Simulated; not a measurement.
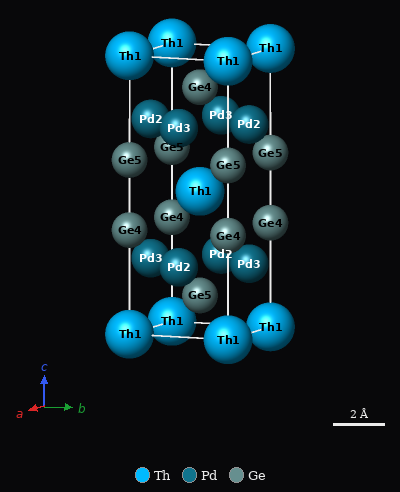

The starting structure (spheres-only view of the cell 2 times as large as that of the calculation, set on its symmetry axes, seen slightly off an axis; atoms are numbered from 1 in the order of the input).

Run report: ThGe2Pd2, geometry relaxation (part 1 of 2)

ThGe2Pd2 (I4/mmm, 5 atoms in the cell), computed with DFT PBE, scalar-relativistic, plane waves, PAW, no spin polarisation.

Figures and captions count atoms from 1; the log counts them from 0 in places.

Input file:
```yaml
crystal:
  lattice:
    - [-2.1259346711, 2.1259346711, 5.5674229751]
    - [2.1259346711, -2.1259346711, 5.5674229751]
    - [2.1259346711, 2.1259346711, -5.5674229751]
  atoms:
    - { symbol: Th, position: [0.0, 0.0, 0.0] }
    - { symbol: Pd, position: [0.75, 0.25, 0.5] }
    - { symbol: Pd, position: [0.25, 0.75, 0.5] }
    - { symbol: Ge, position: [0.374, 0.374, 0.0] }
    - { symbol: Ge, position: [0.626, 0.626, 0.0] }
basis:
  ecutwfc: 420
  ecutrho_ratio: 4
kpoints:
  mp_grid: { grid: [6, 6, 6] }
hamiltonian:
  xc: pbe
scf:
  occupations: { method: gaussian, width: 0.05 }
output:
  forces: true
  stress: true
  eigenvalues: true
relax:
  f_tol: 0.04
  max_steps: 40
  cell: { stress_tol: 0.4, fix: [volume] }
```

Launch command:
```bash
dft run input.yaml --threads 4 --pin off --max-ram 8192MiB --backend cpu --events-out ev --progress --plain --runs-dir out
```

Log:
```
basis.fft_grid_basis auto: the FFT boxes are laid along the combinations [[1, 0, 1], [0, 1, 1], [0, 0, 1]] of the cell's own vectors, 4.252, 4.252 and 6.327 Å long. The dense box has 30×30×45 points. Along the cell's own vectors, as sized, it would have 45×45×45, 2.25 times as many. Of the 16 symmetry operations that the crystal satisfies within crystal.symmetry.tolerance (time reversal apart; of a slab, those that keep its plane) the dense box along the cell's own vectors carries 16, and the one as laid loses 12 of those. basis.fft_grid_basis: typed keeps the cell's own vectors: state it where this run's energies or levels are differenced outside the engine with another run's, or held beside a run that keeps those vectors.
Engine: dft, aarch64-unknown-linux-gnu
Pseudopotentials: kind: paw
Pseudopotential: Th, paw, valence charge 12, recommended cutoff 420 eV (normal), Th.paw
Pseudopotential: Pd, paw, valence charge 18, recommended cutoff 420 eV (normal), Pd.paw
Pseudopotential: Ge, paw, valence charge 14, recommended cutoff 420 eV (normal), Ge.paw
Functional definition: PBE
  parameter kappa = 0.804
  parameter beta = 0.06672455060314922
  exchange = pbe_x(kappa = kappa, mu = beta*pi^2/3)
  correlation = pbe_c(beta = beta)
Crystal: 5 atoms, lattice volume = 100.650 Å³
Basis set: ecut = 420 eV, 1971 PW (Γ), FFT grids on a1+a3, a2+a3, a3, exchange–correlation on 60×60×90 points (8 copies of the dense FFT grid, shifted against one another)
Bands: 46, of which v1, the nominal top of the filled ones, is band 38 counted from 1 (37 counted from 0)
Symmetry: 16 space group operations
Space group: I4/mmm (ITA 139), of the structure as read, at distance tolerance 4.7e-5 Å
k-points: 30 of 216
Non-local potential: Th, projectors of the file, l = 0: 3, l = 1: 2, l = 2: 2, l = 3: 3
Non-local potential: Pd, projectors of the file, l = 0: 2, l = 1: 2, l = 2: 2, l = 3: 1
Non-local potential: Ge, projectors of the file, l = 0: 2, l = 1: 2, l = 2: 3, l = 3: 1
PAW form: soft (Blöchl's): semilocal exchange-correlation on the pseudo side does not see the compensation charge
PAW one-centre angular grid: Th, 590 points (default); XC on 64 Gauss nodes
PAW one-centre angular grid: Pd, 590 points (default); XC on 64 Gauss nodes
PAW one-centre angular grid: Ge, 590 points (default); XC on 64 Gauss nodes
Initial density: superposition of atomic densities (neutral atoms: chi_scale 0, normalization atom), corrected by the library's trained network
Initial wavefunctions: pseudopotential atomic-orbital guess
Functional: x = pbe(κ = 0.804, μ = 0.2195149727645171), c = pbe(β = 0.06672455060314922)
SCF iter   1: F=—  HF=-35773.061570 eV  |F-HF|=—  |Δ(HF+E_count)|=         —  Δρ=2.83e-3  dr2=7.14e-3  ethr=1.77e-3  ⟨swp⟩=5.6  Hψ=4733  notcnv=0
preconditioner: auto → Kerker (q_TF=auto, 2.604 Å⁻¹)  [metal: Δε(μ)=0.041 eV  Ē_g=13.836 eV  σ=0.050 eV  W_gap=0.44  n_scr=32 (ndim 8)  ℏωp=28.2 eV  f_vac=0.000  D(μ)=3.78/eV (n_scr^D=32)]
SCF iter   2: F=—  HF=-35773.062022 eV  |F-HF|=—  |Δ(HF+E_count)|=   4.52e-4  Δρ=1.48e-3  dr2=1.32e-3  ethr=9.40e-6  ⟨swp⟩=2.2  Hψ=2087  notcnv=0  defer=6
preconditioner: auto → Resta (q_TF=auto, 2.604 Å⁻¹)  ε∞=5.2  [insulator: Δε(μ)=0.050 eV  Ē_g=13.822 eV  σ=0.050 eV  W_gap=0.52  n_scr=32 (ndim 8)  ℏωp=28.2 eV  f_vac=0.000  D(μ)=3.62/eV (n_scr^D=32)  ε∞_Penn≈5.2]
SCF iter   3: F=—  HF=-35773.062187 eV  |F-HF|=—  |Δ(HF+E_count)|=   1.65e-4  Δρ=7.28e-4  dr2=4.96e-4  ethr=1.74e-6  ⟨swp⟩=2.2  Hψ=1768  notcnv=0  defer=6
SCF iter   4: F=—  HF=-35773.062203 eV  |F-HF|=—  |Δ(HF+E_count)|=   1.59e-5  Δρ=1.33e-4  dr2=1.98e-5  ethr=6.53e-7  ⟨swp⟩=2.0  Hψ=1817  notcnv=0  defer=6
SCF iter   5: F=—  HF=-35773.062205 eV  |F-HF|=—  |Δ(HF+E_count)|=   1.63e-6  Δρ=3.25e-5  dr2=9.52e-7  ethr=2.61e-8  ⟨swp⟩=2.7  Hψ=2305  notcnv=0  defer=6
SCF iter   6: F=—  HF=-35773.062205 eV  |F-HF|=—  |Δ(HF+E_count)|=   1.70e-7  Δρ=1.19e-5  dr2=9.25e-8  ethr=1.32e-10  ⟨swp⟩=6.5  Hψ=6469  notcnv=0
SCF iter   7: F=-35773.062205 eV  HF=-35773.062205 eV  |F-HF|=1.56e-9  |Δ(HF+E_count)|=   6.32e-8  Δρ=3.45e-6  dr2=8.23e-9  ethr=1.22e-10  ⟨swp⟩=4.1  Hψ=4291  notcnv=0
SCF 1 converged in 7 iterations: F = -35773.062205 eV  dr2 = 8.23e-9
  greatest PAW one-centre occupation: 0.999 electrons in one spin orbital (limit 2), on the Pd atom at site 2 (counted from 0), in its partial waves of l = 0
relax step   1: F+E_penalty+E_count = -35773.06220470 eV  Δ(F+E_penalty+E_count) = +0.000e0 eV  max|allowed force component| = 9.013e-1 eV/Å  Δτ_max = 0.0000 Å  P = -3.933 GPa  Ω = 100.650 Å³  fix = [volume]  reactions: volume -3.933 GPa  (7 SCF iters, dr2 threshold 1.00e-7 eV, accepted)
Basis set: ecut = 420 eV, 1953 PW (Γ), FFT grids on a1+a3, a2+a3, a3, exchange–correlation on 60×60×90 points (8 copies of the dense FFT grid, shifted against one another)
Initial density: handed on by an earlier stage of this run
Initial wavefunctions: those handed on with the density
iter 1 solved again at ethr=3.05e-5 eV; its pass at ethr=3.10e-3 eV (dr2=2.32e-2 eV) is discarded
SCF iter   1: F=—  HF=-35773.282936 eV  |F-HF|=—  |Δ(HF+E_count)|=         —  Δρ=6.63e-3  dr2=2.32e-2  ethr=3.05e-5  ⟨swp⟩=1.5  Hψ=7286  notcnv=0
preconditioner: auto → Kerker (q_TF=auto, 2.604 Å⁻¹)  [metal: Δε(μ)=0.019 eV  Ē_g=13.791 eV  σ=0.050 eV  W_gap=0.21  n_scr=32 (ndim 8)  ℏωp=28.2 eV  f_vac=0.000  D(μ)=3.54/eV (n_scr^D=32)]
SCF iter   2: F=—  HF=-35773.279674 eV  |F-HF|=—  |Δ(HF+E_count)|=   3.26e-3  Δρ=3.69e-3  dr2=8.46e-3  ethr=3.05e-5  ⟨swp⟩=1.0  Hψ=1380  notcnv=0
SCF iter   3: F=—  HF=-35773.278415 eV  |F-HF|=—  |Δ(HF+E_count)|=   1.26e-3  Δρ=1.16e-3  dr2=1.88e-3  ethr=1.11e-5  ⟨swp⟩=2.0  Hψ=2184  notcnv=0
SCF iter   4: F=—  HF=-35773.278158 eV  |F-HF|=—  |Δ(HF+E_count)|=   2.57e-4  Δρ=3.81e-4  dr2=1.42e-4  ethr=2.48e-6  ⟨swp⟩=2.0  Hψ=1766  notcnv=0
SCF iter   5: F=—  HF=-35773.278143 eV  |F-HF|=—  |Δ(HF+E_count)|=   1.52e-5  Δρ=8.12e-5  dr2=1.32e-5  ethr=1.87e-7  ⟨swp⟩=2.0  Hψ=1829  notcnv=0
SCF iter   6: F=—  HF=-35773.278142 eV  |F-HF|=—  |Δ(HF+E_count)|=   1.08e-6  Δρ=3.25e-5  dr2=1.28e-6  ethr=1.74e-8  ⟨swp⟩=2.0  Hψ=2248  notcnv=0
SCF iter   7: F=-35773.278141 eV  HF=-35773.278141 eV  |F-HF|=1.77e-7  |Δ(HF+E_count)|=   8.87e-7  Δρ=1.47e-5  dr2=3.15e-7  ethr=6.58e-10  ⟨swp⟩=5.8  Hψ=5512  notcnv=0
SCF 2 converged in 7 iterations: F = -35773.278141 eV  dr2 = 3.15e-7
relax step   2: F+E_penalty+E_count = -35773.27814062 eV  Δ(F+E_penalty+E_count) = -2.159e-1 eV  max|allowed force component| = 1.266e-1 eV/Å  Δτ_max = 0.0744 Å  P = -5.460 GPa  Ω = 100.650 Å³  energy of the carried Pulay correction = +1.226e-15 eV  fix = [volume]  reactions: volume -5.460 GPa  (7 SCF iters, dr2 threshold 5.00e-7 eV, accepted)
Basis set: ecut = 420 eV, 1993 PW (Γ), FFT grids on a1+a3, a2+a3, a3, exchange–correlation on 60×60×90 points (8 copies of the dense FFT grid, shifted against one another)
iter 1 solved again at ethr=5.77e-6 eV; its pass at ethr=3.10e-3 eV (dr2=4.39e-3 eV) is discarded
SCF iter   1: F=—  HF=-35773.290144 eV  |F-HF|=—  |Δ(HF+E_count)|=         —  Δρ=2.15e-3  dr2=4.32e-3  ethr=5.77e-6  ⟨swp⟩=2.0  Hψ=6423  notcnv=0
preconditioner: auto → Kerker (q_TF=auto, 2.604 Å⁻¹)  [metal: Δε(μ)=0.039 eV  Ē_g=13.813 eV  σ=0.050 eV  W_gap=0.41  n_scr=32 (ndim 8)  ℏωp=28.2 eV  f_vac=0.000  D(μ)=3.47/eV (n_scr^D=32)]
SCF iter   2: F=—  HF=-35773.289620 eV  |F-HF|=—  |Δ(HF+E_count)|=   5.25e-4  Δρ=1.23e-3  dr2=1.80e-3  ethr=5.69e-6  ⟨swp⟩=1.0  Hψ=1380  notcnv=0
SCF iter   3: F=—  HF=-35773.289243 eV  |F-HF|=—  |Δ(HF+E_count)|=   3.77e-4  Δρ=2.78e-4  dr2=1.71e-4  ethr=2.37e-6  ⟨swp⟩=2.0  Hψ=1828  notcnv=0
SCF iter   4: F=—  HF=-35773.289216 eV  |F-HF|=—  |Δ(HF+E_count)|=   2.75e-5  Δρ=1.78e-4  dr2=3.11e-5  ethr=2.25e-7  ⟨swp⟩=2.0  Hψ=1784  notcnv=0
SCF iter   5: F=—  HF=-35773.289209 eV  |F-HF|=—  |Δ(HF+E_count)|=   6.30e-6  Δρ=3.57e-5  dr2=2.24e-6  ethr=4.09e-8  ⟨swp⟩=2.0  Hψ=1811  notcnv=0
SCF iter   6: F=-35773.289209 eV  HF=-35773.289209 eV  |F-HF|=2.15e-7  |Δ(HF+E_count)|=   1.52e-7  Δρ=1.24e-5  dr2=1.63e-7  ethr=6.58e-10  ⟨swp⟩=6.3  Hψ=5810  notcnv=0
SCF 3 converged in 6 iterations: F = -35773.289209 eV  dr2 = 1.63e-7
relax step   3: F+E_penalty+E_count = -35773.28920885 eV  Δ(F+E_penalty+E_count) = -1.107e-2 eV  max|allowed force component| = 7.313e-2 eV/Å  Δτ_max = 0.0183 Å  P = -5.279 GPa  Ω = 100.650 Å³  energy of the carried Pulay correction = -1.634e-17 eV  fix = [volume]  reactions: volume -5.279 GPa  (6 SCF iters, dr2 threshold 5.00e-7 eV, accepted)
iter 1 solved again at ethr=1.00e-6 eV; its pass at ethr=3.10e-3 eV (dr2=7.61e-4 eV) is discarded
SCF iter   1: F=—  HF=-35773.290121 eV  |F-HF|=—  |Δ(HF+E_count)|=         —  Δρ=9.06e-4  dr2=4.88e-4  ethr=1.00e-6  ⟨swp⟩=2.1  Hψ=5951  notcnv=0
preconditioner: auto → Kerker (q_TF=auto, 2.604 Å⁻¹)  [metal: Δε(μ)=0.029 eV  Ē_g=13.811 eV  σ=0.050 eV  W_gap=0.32  n_scr=32 (ndim 8)  ℏωp=28.2 eV  f_vac=0.000  D(μ)=3.51/eV (n_scr^D=32)]
SCF iter   2: F=—  HF=-35773.290067 eV  |F-HF|=—  |Δ(HF+E_count)|=   5.39e-5  Δρ=4.96e-4  dr2=2.24e-4  ethr=6.42e-7  ⟨swp⟩=1.0  Hψ=1380  notcnv=0
SCF iter   3: F=—  HF=-35773.290029 eV  |F-HF|=—  |Δ(HF+E_count)|=   3.87e-5  Δρ=1.91e-4  dr2=4.01e-5  ethr=2.94e-7  ⟨swp⟩=2.0  Hψ=1827  notcnv=0
SCF iter   4: F=—  HF=-35773.290020 eV  |F-HF|=—  |Δ(HF+E_count)|=   9.07e-6  Δρ=6.41e-5  dr2=6.98e-6  ethr=5.27e-8  ⟨swp⟩=2.0  Hψ=2246  notcnv=0
SCF iter   5: F=—  HF=-35773.290018 eV  |F-HF|=—  |Δ(HF+E_count)|=   1.42e-6  Δρ=2.07e-5  dr2=5.55e-7  ethr=9.18e-9  ⟨swp⟩=2.0  Hψ=1829  notcnv=0
SCF iter   6: F=-35773.290018 eV  HF=-35773.290018 eV  |F-HF|=1.26e-8  |Δ(HF+E_count)|=   6.29e-8  Δρ=4.19e-6  dr2=2.57e-8  ethr=4.40e-10  ⟨swp⟩=4.1  Hψ=4382  notcnv=0
SCF 4 converged in 6 iterations: F = -35773.290018 eV  dr2 = 2.57e-8
relax step   4: F+E_penalty+E_count = -35773.29001816 eV  Δ(F+E_penalty+E_count) = -8.093e-4 eV  max|allowed force component| = 2.213e-2 eV/Å  Δτ_max = 0.0113 Å  P = -5.172 GPa  Ω = 100.650 Å³  energy of the carried Pulay correction = -1.226e-17 eV  fix = [volume]  reactions: volume -5.172 GPa  (6 SCF iters, dr2 threshold 3.34e-7 eV, accepted)
Initial wavefunctions: pseudopotential atomic-orbital guess (no wavefunctions were taken with the density)
iter 1 solved again at ethr=6.29e-8 eV; its pass at ethr=3.10e-3 eV (dr2=4.78e-5 eV) is discarded
SCF iter   1: F=—  HF=-35773.285562 eV  |F-HF|=—  |Δ(HF+E_count)|=         —  Δρ=1.03e-3  dr2=2.55e-5  ethr=6.29e-8  ⟨swp⟩=3.9  Hψ=8405  notcnv=0
preconditioner: auto → Kerker (q_TF=auto, 2.604 Å⁻¹)  [metal: Δε(μ)=0.030 eV  Ē_g=13.809 eV  σ=0.050 eV  W_gap=0.33  n_scr=32 (ndim 8)  ℏωp=28.2 eV  f_vac=0.000  D(μ)=3.49/eV (n_scr^D=32)]
SCF iter   2: F=—  HF=-35773.288711 eV  |F-HF|=—  |Δ(HF+E_count)|=   3.15e-3  Δρ=5.22e-4  dr2=6.98e-6  ethr=3.36e-8  ⟨swp⟩=2.0  Hψ=1647  notcnv=0
SCF iter   3: F=—  HF=-35773.289793 eV  |F-HF|=—  |Δ(HF+E_count)|=   1.08e-3  Δρ=6.40e-5  dr2=2.55e-6  ethr=9.18e-9  ⟨swp⟩=2.0  Hψ=1826  notcnv=0
SCF iter   4: F=—  HF=-35773.289801 eV  |F-HF|=—  |Δ(HF+E_count)|=   7.69e-6  Δρ=6.14e-6  dr2=2.25e-8  ethr=3.36e-9  ⟨swp⟩=2.6  Hψ=2443  notcnv=0
SCF iter   5: F=-35773.289801 eV  HF=-35773.289801 eV  |F-HF|=1.11e-9  |Δ(HF+E_count)|=   6.05e-8  Δρ=1.32e-6  dr2=2.33e-9  ethr=4.21e-12  ⟨swp⟩=5.1  Hψ=4648  notcnv=0
SCF 5 converged in 5 iterations: F = -35773.289801 eV  dr2 = 2.33e-9
relax step   5: F+E_penalty+E_count = -35773.28980097 eV  Δ(F+E_penalty+E_count) = +2.172e-4 eV  max|allowed force component| = 2.198e-2 eV/Å  Δτ_max = 0.0000 Å  P = -5.163 GPa  Ω = 100.650 Å³  fix = [volume]  reactions: volume -5.163 GPa  stress off target by 2.79e-2 GPa on what of the cell is left free  SCF on the basis re-selected at this cell (its energy is not comparable with the rows above)  (5 SCF iters)
```

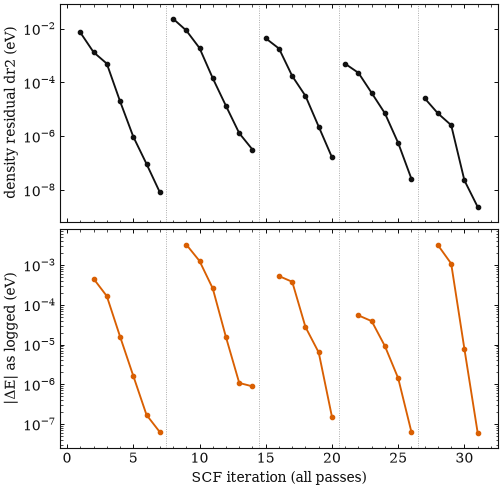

Convergence of the self-consistent field: density residual dr2 and size of the energy change against the SCF iteration. The dotted lines part the SCF passes of the relaxation: geometry steps, rejected trials and re-solves on a re-selected basis. The 5 passes take 5 to 7 iterations each, 31 in all.

The PBE fixed-volume relaxation behind this (5 atoms in its input) took 13 s of wall time on 4 threads of Arm Neoverse V1, with a peak memory of 0.54 GiB. The host was shared with other jobs. The program was a development build.
